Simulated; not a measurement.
# Density of states of amorphous 46SiO₂-54Al₂O₃ (mol %) by PBEsol, PBE, r²SCAN and HSE06

Amorphous 46SiO₂-54Al₂O₃ (mol %). The cell has 114 atoms. It was melted and quenched with a classical force field, then relaxed with PBE. The same atoms were then run with PBEsol, PBE, r²SCAN and HSE06, each at the Γ point alone. Each curve has its zero at its own highest filled level.

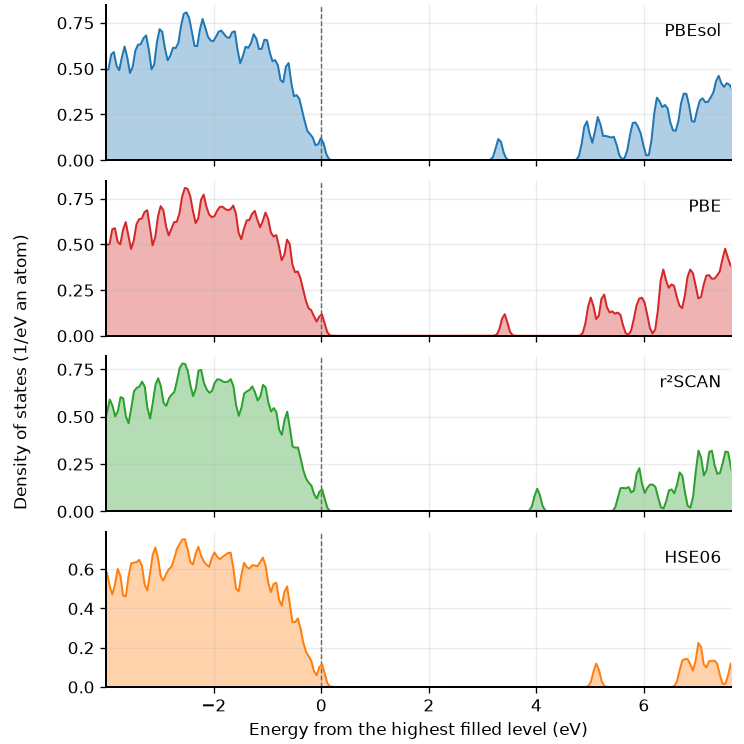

```
functional  gap (eV)
    PBEsol      3.31
       PBE      3.40
    r²SCAN      4.02
     HSE06      5.12
```

The lone PBEsol peak at 3.3 eV is a single level: the Γ point catches only the bottom of that band here and with the other functionals, and more k-points would fill the empty stretch above it. From PBEsol to HSE06 the gap grows by 1.81 eV, from 3.31 to 5.12 eV.

Unless a measurement is named, the values are calculated.

Wall times of the underlying runs (SCF and DOS, Al30Si13O71, 114 atoms, k-mesh 1×1×1), all on 4 threads of Arm Neoverse V2, shared host:

| level | cutoff | wall time |
| --- | --- | --- |
| PBE | 420 eV | 21 s |
| HSE06 | 420 eV | 5.2 min |
| r2SCAN | 500 eV | 53 s |
| PBEsol | 420 eV | 22 s |
